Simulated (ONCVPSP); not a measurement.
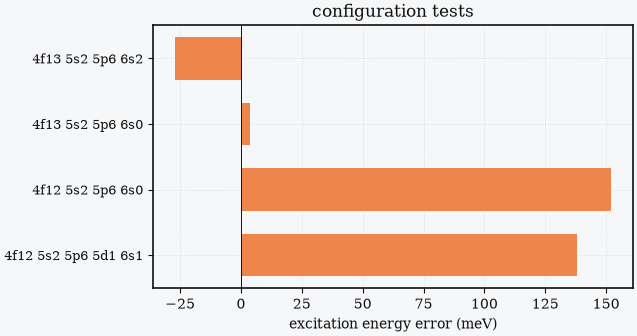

**Figure 1.** Errors, all-electron minus pseudo, of the energies of valence configurations relative to the unpolarised reference 4f13 5s2 5p6 6s1.

- Worst configuration: 4f12 5s2 5p6 6s0 (charge +3): the error is +152 meV on an all-electron energy of +38.53 eV relative to the reference, or 0.39 %.
- Configurations within 10 meV and within 50 meV: 1 and 2 of 4.
- Errors in meV: 4f13 5s2 5p6 6s2: -27; 4f13 5s2 5p6 6s0: +3.6; 4f12 5s2 5p6 6s0: +152; 4f12 5s2 5p6 5d1 6s1: +138. The potential isn't sound: its ghost test gives GHOST(-) flagged for s at -211.8 eV, d at -514.3 eV; GHOST(+) flagged for p at 21.6 eV.

**Pseudopotential generation for Tm**

System: thulium (Tm, Z = 69), core [Kr] 4d10, reference valence 4f13 5s2 5p6 6s1 (an ion of charge +1), valence charge 23.
Method: ONCV potential, PBE, scalar-relativistic, made with ONCVPSP 4.0.1.

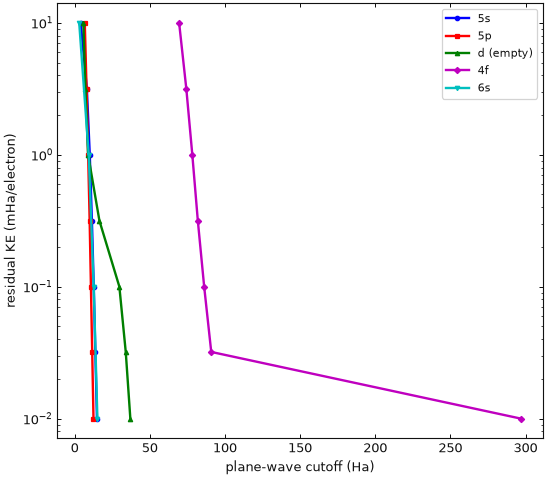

**Figure 2.** Residual kinetic energy of the pseudo-waves (the first of each channel, and further valence shells) beyond the plane-wave cutoff, as the generator prints it.

- Cutoffs for 1 mHa per electron: 4f: 78 Ha; 5s: 10 Ha; 6s: 9.3 Ha; 5p: 9.0 Ha; d (empty): 8.9 Ha.
- Cutoffs for the occupied states: 78 Ha for 1 mHa and 86 Ha for 0.1 mHa per electron. The first is set by 4f.
- Hardest wave at 1 mHa per electron: 4f, with rc = 1.30 bohr and qcut = 13.6 1/bohr. The optimisation minimises, but can't always remove, the kinetic energy above qcut²/2 = 92.5 Ha, and a larger rc would as a rule soften the wave at some cost in transferability.

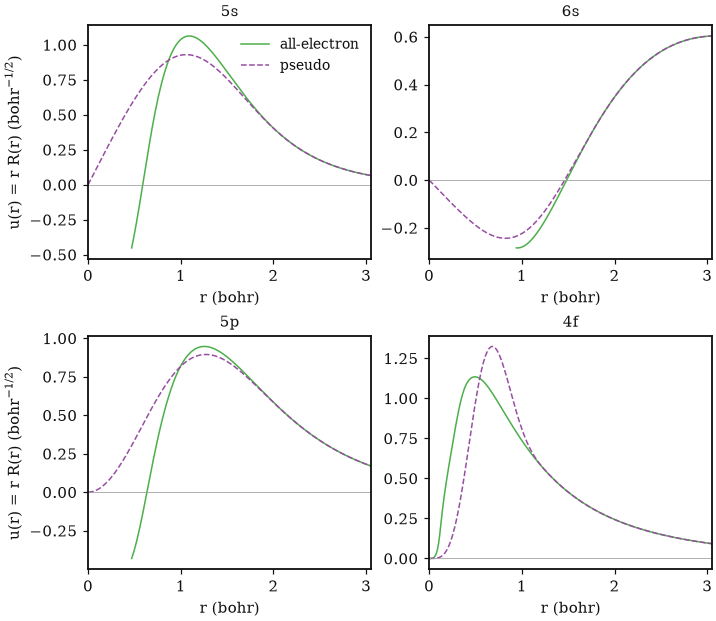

**Figure 3.** All-electron valence functions (solid) with their pseudo partners (dashed). The innermost oscillations of some all-electron curves aren't drawn. Reference configuration 4f13 5s2 5p6 6s1.

- Matching radii: 5s at 2.25 bohr; 6s at 2.25 bohr; 5p at 2.35 bohr; 4f at 1.30 bohr. The curves merge smoothly, so the plot gives these only roughly.
- Nodes of the pseudo-waves: 5s has no node; 6s has a node at about 1.5 bohr; 5p has no node; 4f has no node. A node in 6s is expected, since a lower shell of the same l is also in the valence and the two must stay orthogonal.

These pictures come from the run below.

### The input
```
# ATOM AND REFERENCE CONFIGURATION
# atsym  z   nc   nv     iexc    psfile
  Tm 69.00    9    4        4      upf
#
#   n    l    f
    1    0    2.00
    2    0    2.00
    2    1    6.00
    3    0    2.00
    3    1    6.00
    3    2   10.00
    4    0    2.00
    4    1    6.00
    4    2   10.00
    4    3   13.00
    5    0    2.00
    5    1    6.00
    6    0    1.00
#
# PSEUDOPOTENTIAL AND OPTIMIZATION
# lmax
    3
#
#   l,   rc,      ep,       ncon, nbas, qcut
    0    2.25    0.00    3    7    6.00
    1    2.35    0.00    3    7    5.80
    2    2.15    0.20    4    7    3.90
    3    1.30    0.00    4    9   13.60
#
# LOCAL POTENTIAL
# lloc, lpopt,  rc(5),   dvloc0
    4    5    0.85    1.00
#
# VANDERBILT-KLEINMAN-BYLANDER PROJECTORs
# l, nproj, debl
    0    2    1.40
    1    2    1.70
    2    3    2.20
    3    1    0.90
#
# MODEL CORE CHARGE
# icmod, fcfact, rcfact
    1    0.70    0.00
#
# LOG DERIVATIVE ANALYSIS
# epsh1, epsh2, depsh
   -4.00    5.00    0.02
#
# OUTPUT GRID
# rlmax, drl
    6.00    0.01
#
# TEST CONFIGURATIONS
# ncnf
    4
# nvcnf
#   n    l    f
    4
    4    3   13.00
    5    0    2.00
    5    1    6.00
    6    0    2.00
#
    4
    4    3   13.00
    5    0    2.00
    5    1    6.00
    6    0    0.00
#
    4
    4    3   12.00
    5    0    2.00
    5    1    6.00
    6    0    0.00
#
    5
    4    3   12.00
    5    0    2.00
    5    1    6.00
    6    0    1.00
    5    2    1.00
#
```

Run as:
```bash
oncvpsp.x < Tm.dat > Tm.out
```

### The program's output (extracts)
```
ONCVPSP  (Optimized Norm-Conservinng Vanderbilt PSeudopotential)
scalar-relativistic version 4.0.1

#   n    l    f        energy (Ha)
    1    0    2.00    -2.1791815E+03
    2    0    2.00    -3.6786067E+02
    2    1    6.00    -3.2479424E+02
    3    0    2.00    -8.2862825E+01
    3    1    6.00    -6.9824284E+01
    3    2   10.00    -5.3739599E+01
    4    0    2.00    -1.6518513E+01
    4    1    6.00    -1.2235381E+01
    4    2   10.00    -6.5505136E+00
    4    3   13.00    -3.5825179E-01
    5    0    2.00    -2.2089124E+00
    5    1    6.00    -1.2354923E+00
    6    0    1.00    -3.3684283E-01

Reference configufation results
  iterations    36
  all-electron total energy (Ha)   -1.35672322D+04

Begin loop to  construct optimized pseudo wave functions
and semi-local pseudopoentials for all angular momenta

Calculating optimized projector #   1

 for l=   0

    Fraction of norm inside rc  0.979115
    Optimizing pswf for qcut=   5.99 a_B^-1,  ecut=  17.96 Ha
    Residual kinetic energy error=  2.00D-07 Ha

    Energy error per electron        Cutoff
         Ha          eV             Ha
         0.01000     0.27211        4.00
         0.00100     0.02721       10.05
         0.00010     0.00272       12.72
         0.00001     0.00027       14.84

Calculating optimized projector #   2

 for l=   0

    Fraction of norm inside rc  0.107526
    Optimizing pswf for qcut=   5.99 a_B^-1,  ecut=  17.96 Ha
    Residual kinetic energy error=  2.71D-07 Ha

    Energy error per electron        Cutoff
         Ha          eV             Ha
         0.01000     0.27211        3.02
         0.00100     0.02721        9.35
         0.00010     0.00272       12.66
         0.00001     0.00027       15.13

   Wellstate for l =  1  n =  7
     eigenvalue =   0.4645
     asymptotic potential =   0.9645
     half-point radius =  5.7534

Calculating optimized projector #   1

 for l=   1

    Fraction of norm inside rc  0.936226
    Optimizing pswf for qcut=   5.80 a_B^-1,  ecut=  16.83 Ha
    Residual kinetic energy error=  2.47D-08 Ha

    Energy error per electron        Cutoff
         Ha          eV             Ha
         0.01000     0.27211        6.73
         0.00100     0.02721        8.95
         0.00010     0.00272       10.82
         0.00001     0.00027       12.52

Calculating optimized projector #   2

 for l=   1

    Fraction of norm inside rc  0.102369
    Optimizing pswf for qcut=   5.80 a_B^-1,  ecut=  16.83 Ha
    Residual kinetic energy error=  2.46D-07 Ha

    Energy error per electron        Cutoff
         Ha          eV             Ha
         0.01000     0.27211        5.55
         0.00100     0.02721        7.64
         0.00010     0.00272        9.27
         0.00001     0.00027       10.90

WARNING wellstate: moderately localized bound state found for n= 5 l=  2
WARNING scattering state with energy  0.05000000
WARNING will be used for the first projector

   Wellstate for l =  2  n =  6
     eigenvalue =   0.0500
     asymptotic potential =   0.5500
     half-point radius =  8.8477

   Wellstate for l =  2  n =  7
     eigenvalue =   2.2500
     asymptotic potential =   2.7500
     half-point radius =  3.7096

   Wellstate for l =  2  n =  8
     eigenvalue =   4.4500
     asymptotic potential =   4.9500
     half-point radius =  3.6178

Calculating optimized projector #   1

 for l=   2

    Fraction of norm inside rc  0.141104
    Optimizing pswf for qcut=   3.90 a_B^-1,  ecut=   7.61 Ha
    Residual kinetic energy error=  2.16D-03 Ha

    Energy error per electron        Cutoff
         Ha          eV             Ha
         0.01000     0.27211        5.78
         0.00100     0.02721        8.95
         0.00010     0.00272       29.74
         0.00001     0.00027       37.05

Calculating optimized projector #   2

 for l=   2

    Fraction of norm inside rc  0.136439
    Optimizing pswf for qcut=   3.90 a_B^-1,  ecut=   7.61 Ha
    Residual kinetic energy error=  2.36D-02 Ha

    Energy error per electron        Cutoff
         Ha          eV             Ha
         0.01000     0.27211        8.60
         0.00100     0.02721       12.36
         0.00010     0.00272       23.98
         0.00001     0.00027       36.72

Calculating optimized projector #   3

 for l=   2

    Fraction of norm inside rc  0.138885
    Optimizing pswf for qcut=   3.90 a_B^-1,  ecut=   7.61 Ha
    Residual kinetic energy error=  2.28D-01 Ha

    Energy error per electron        Cutoff
         Ha          eV             Ha
         0.01000     0.27211       10.23
         0.00100     0.02721       12.24
         0.00010     0.00272       29.95
         0.00001     0.00027       52.67

Calculating optimized projector #   1

 for l=   3

    Fraction of norm inside rc  0.873890
    Optimizing pswf for qcut=  13.60 a_B^-1,  ecut=  92.51 Ha
    Residual kinetic energy error=  2.58D-05 Ha

    Energy error per electron        Cutoff
         Ha          eV             Ha
         0.01000     0.27211       69.50
         0.00100     0.02721       78.28
         0.00010     0.00272       86.17
         0.00001     0.00027      296.81

Construct Vanderbilt / Kleinmman-Bylander projectors

B matrix Hermiticity error, ll=   0
   1   2    1.8506E-04

  Orthonormal projector coefficients  1.8499E+01  1.1552E+00

B matrix Hermiticity error, ll=   1
   1   2   -1.4154E-04

  Orthonormal projector coefficients  1.2360E+01  6.6817E-01

B matrix Hermiticity error, ll=   2
   1   2    9.1738E-05
   1   3   -1.2859E-04
   2   3    1.6576E-04

  Orthonormal projector coefficients -3.6015E+01  9.4125E+00  1.8351E+00

Model core correction analysis
  based on d2Exc/dn_idn_j

d2excae - all-electron derivatives

   -1.964259D-02   -1.197158D-02   -8.864021D-03   -1.011615D-03
   -1.196824D-02   -2.610479D-02   -2.258741D-02   -1.628025D-03
   -8.861239D-03   -2.259978D-02   -2.300655D-02   -2.070438D-03
   -1.044304D-03   -1.711153D-03   -2.267806D-03   -1.261426D-03

d2excps - pseudofunction derivatives with no core correction

   -3.469042D-02   -2.025045D-02   -1.288495D-02   -1.672953D-03
   -2.024738D-02   -2.361441D-02   -2.067868D-02   -1.567562D-03
   -1.288223D-02   -2.069094D-02   -2.234028D-02   -1.997923D-03
   -1.705813D-03   -1.650767D-03   -2.196181D-03   -1.272511D-03

rms 2nd derivative error    5.066328E-03

Polynomial model core charge

d2excps - pseudofunction derivatives with core correction

   -2.258052D-02   -1.481136D-02   -1.081640D-02   -1.170520D-03
   -1.480814D-02   -1.970895D-02   -1.905858D-02   -1.236540D-03
   -1.081366D-02   -1.907084D-02   -2.136449D-02   -1.882296D-03
   -1.203211D-03   -1.319625D-03   -2.079629D-03   -1.239676D-03

rms 2nd derivative error    2.516472E-03

Pseudoatom total energy -210.187594

Diagnostic tests using Vanderbilt-Kleinman-Bylander pseudopotentials
  1 or more projectors used as specified by nproj input data

   l    rcore       rmatch      e in        delta e   norm test  slope test

   0   2.2503608   2.3186866  -2.2089124   0.0000019   1.0001785   1.0001658
   0   2.2503608   2.3186866  -0.3368428   0.0000027   1.0000281   1.0000064

   1   2.3606739   2.4323491  -1.2354923  -0.0000006   1.0000828   1.0000828
   1   2.3606739   2.4323491   0.4645077   0.0000235   1.0002961   1.0002961

   2   2.1580738   2.2235976   0.0500000   0.0000543   1.0001618   1.0001618
   2   2.1580738   2.2235976   2.2500000   0.0000445   1.0002251   1.0002251
   2   2.1580738   2.2235976   4.4500000   0.0001415   1.0002519   1.0002519

   3   1.3056775   1.3453207  -0.3582518   0.0000014   1.0000050   0.9999973

 Testing for bound ghosts
   n   l    E NL Schr. Eq   E Basis Diag.   E Cutoff

       0                       -7.785146     37.75  WARNING - GHOST(-)
   1   0       -2.208910       -2.208876     37.75
   2   0       -0.336840       -0.323523     37.75

   2   1       -1.235493       -1.235472     40.23

       2                      -18.900005     74.18  WARNING - GHOST(-)
   3   2       -0.241179       -0.232543     74.18

   4   3       -0.358250       -0.356456    228.26

 Testing for highly-localized positive-energy ghosts
       l    <radius>/rc     E Basis Diag.   E Cutoff

       1        0.186357        0.795360     40.23  WARNING - GHOST(+)

Test configuration 0

   n   l     f        eae           eps        diff
   1   0  2.0000-2179.18145025
   2   0  2.0000 -367.86067234
   2   1  6.0000 -324.79423569
   3   0  2.0000  -82.86282491
   3   1  6.0000  -69.82428369
   3   2 10.0000  -53.73959894
   4   0  2.0000  -16.51851293
   4   1  6.0000  -12.23538089
   4   2 10.0000   -6.55051365
   4   3 13.0000   -0.35825179   -0.35825043    1.36D-06
   5   0  2.0000   -2.20891240   -2.20891047    1.93D-06
   5   1  6.0000   -1.23549232   -1.23549289   -5.74D-07
   6   0  1.0000   -0.33684283   -0.33684014    2.69D-06

    Total energies and differences
      AE_ref= -1.35672322D+04  AE_tst= -1.35672322D+04  dif=  0.00D+00
      PS_ref= -2.10187594D+02  PS_tst= -2.10187594D+02  dif=  1.14D-10
      PSP excitation error= -1.14D-10

Test configuration 1

   n   l     f        eae           eps        diff
   1   0  2.0000-2178.93609947
   2   0  2.0000 -367.61628985
   2   1  6.0000 -324.54971349
   3   0  2.0000  -82.61978265
   3   1  6.0000  -69.58121505
   3   2 10.0000  -53.49640534
   4   0  2.0000  -16.27494387
   4   1  6.0000  -11.99159863
   4   2 10.0000   -6.30644257
   4   3 13.0000   -0.11362534   -0.11317332    4.52D-04
   5   0  2.0000   -1.96153229   -1.96224181   -7.10D-04
   5   1  6.0000   -0.98861819   -0.98911284   -4.95D-04
   6   0  2.0000   -0.14239114   -0.14244930   -5.82D-05

    Total energies and differences
      AE_ref= -1.35672322D+04  AE_tst= -1.35674707D+04  dif= -2.38D-01
      PS_ref= -2.10187594D+02  PS_tst= -2.10425010D+02  dif= -2.37D-01
      PSP excitation error= -1.00D-03

Test configuration 2

   n   l     f        eae           eps        diff
   1   0  2.0000-2179.47041479
   2   0  2.0000 -368.14770883
   2   1  6.0000 -325.08147354
   3   0  2.0000  -83.14768073
   3   1  6.0000  -70.10917674
   3   2 10.0000  -54.02468626
   4   0  2.0000  -16.80419009
   4   1  6.0000  -12.52137679
   4   2 10.0000   -6.83692581
   4   3 13.0000   -0.64510349   -0.64608219   -9.79D-04
   5   0  2.0000   -2.49923713   -2.49837978    8.57D-04
   5   1  6.0000   -1.52370586   -1.52303012    6.76D-04

    Total energies and differences
      AE_ref= -1.35672322D+04  AE_tst= -1.35667874D+04  dif=  4.45D-01
      PS_ref= -2.10187594D+02  PS_tst= -2.09742832D+02  dif=  4.45D-01
      PSP excitation error=  1.33D-04

Test configuration 3

   n   l     f        eae           eps        diff
   1   0  2.0000-2180.15291592
   2   0  2.0000 -368.84913064
   2   1  6.0000 -325.78042020
   3   0  2.0000  -83.87320986
   3   1  6.0000  -70.83426642
   3   2 10.0000  -54.74760226
   4   0  2.0000  -17.52022443
   4   1  6.0000  -13.23260815
   4   2 10.0000   -7.54062554
   4   3 12.0000   -1.31343857   -1.30204210    1.14D-02
   5   0  2.0000   -3.08202884   -3.09699855   -1.50D-02
   5   1  6.0000   -2.06677096   -2.07172334   -4.95D-03

    Total energies and differences
      AE_ref= -1.35672322D+04  AE_tst= -1.35658164D+04  dif=  1.42D+00
      PS_ref= -2.10187594D+02  PS_tst= -2.08777287D+02  dif=  1.41D+00
      PSP excitation error=  5.59D-03

Test configuration 4

   n   l     f        eae           eps        diff
   1   0  2.0000-2179.42969783
   2   0  2.0000 -368.12633417
   2   1  6.0000 -325.05734550
   3   0  2.0000  -83.15608314
   3   1  6.0000  -70.11706693
   3   2 10.0000  -54.02964292
   4   0  2.0000  -16.80194790
   4   1  6.0000  -12.51368204
   4   2 10.0000   -6.82076233
   4   3 12.0000   -0.59455849   -0.58499999    9.56D-03
   5   0  2.0000   -2.36232902   -2.38066458   -1.83D-02
   5   1  6.0000   -1.35994500   -1.36645947   -6.51D-03
   6   0  1.0000   -0.36508647   -0.36635085   -1.26D-03
   5   2  1.0000   -0.29540991   -0.29379047    1.62D-03

    Total energies and differences
      AE_ref= -1.35672322D+04  AE_tst= -1.35670252D+04  dif=  2.07D-01
      PS_ref= -2.10187594D+02  PS_tst= -2.09985663D+02  dif=  2.02D-01
      PSP excitation error=  5.07D-03
```

### Key numbers

- outcome: generated, with a ghost state
- cutoffs needed: 78 Ha and 86 Ha (the cutoffs at which the residual kinetic energy of the hardest occupied pseudo-wave falls to 1 and 0.1 mHa per electron)
- ghost test: GHOST(-) flagged for s at -211.8 eV, d at -514.3 eV; GHOST(+) flagged for p at 21.6 eV
- largest excitation error: +152 meV (all-electron minus pseudo) for 4f12 5s2 5p6 6s0, out of 4 test configurations
- rms error of d²Exc/dni dnj: 5.07 mHa without and 2.52 mHa with the model core
- range over which the phases arctan(r R′/R) at the test radius agree within 0.05 rad (a looser test near the poles than one of phase shifts): s: up to about 4.0 Ha; p: up to about 0.8 Ha; d: over the whole range computed; f: up to about 1.2 Ha
- hardware: 1 CPU thread, shared host
- wall time: 11 s

### Remarks

The potential has a bound ghost state, so it can't be used as it stands. Warnings of the program, in the generation or the tests: wellstate: moderately localized bound state found for n= 5 l= 2.
